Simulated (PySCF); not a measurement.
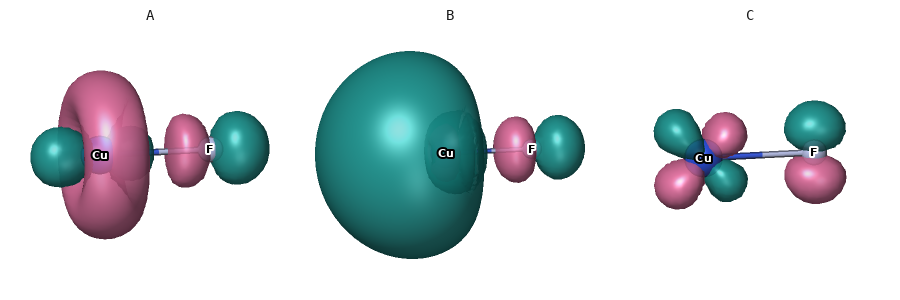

The picture shows: CuF. Three frontier orbitals, each drawn at the value that holds 80 % of its norm (teal and pink are the two phases), in no order; of a degenerate pair one member is drawn.

The calculation used PBE0/x2c-TZVPPall, spin-free X2C-1e, Gaussian nucleus, at a bond length of 1.749 Å (PySCF 2.14.0).

Question: Label each orbital by symmetry, say whether it is occupied, and order them by energy.

Answer: Orbital C: π, occupied, −7.81 eV; shared between the atoms (Cu 65 %, F 35 %).
Orbital A: σ, occupied, −7.46 eV; mainly on Cu (85 %).
Orbital B: σ, empty, −3.06 eV; mainly on Cu (95 %).
